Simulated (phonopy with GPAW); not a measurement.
# Vibrational modes of ZnH₂

ZnH₂, trigonal, space group P3̄m1 (No. 164), with a = 2.698 Å and c = 4.128 Å. Drawn are two of the zone-centre modes. The arrows give direction and relative size of each atom's displacement. Modes computed with LDA in GPAW and phonopy from the forces in 1 × 1 × 1 supercells with displaced atoms.

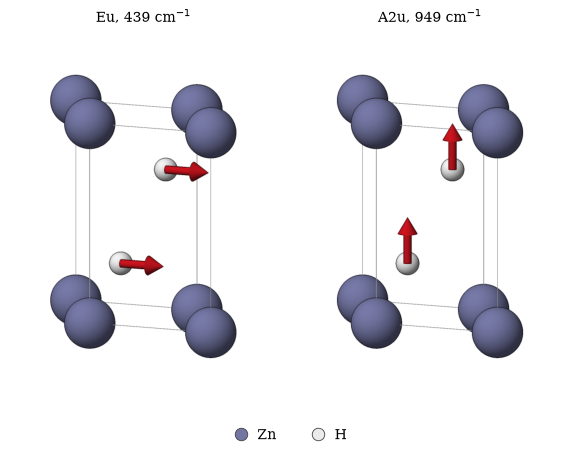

- The Eu mode at 439 cm⁻¹ is twofold, so the motion can also point elsewhere; in it H has 97 % of the kinetic energy.
- The A2u mode at 949 cm⁻¹: H has 97 % of the kinetic energy.

The structure was drawn up for calculations; no measured crystal of this kind stands behind it.

The run (GPAW, forces on displaced supercells, LDA, ZnH2, 3 atoms, k-mesh 9×9×6, supercell 1×1×1) took 15 s on 4 MPI ranks of AMD EPYC 9B45 (Zen 5), shared host.
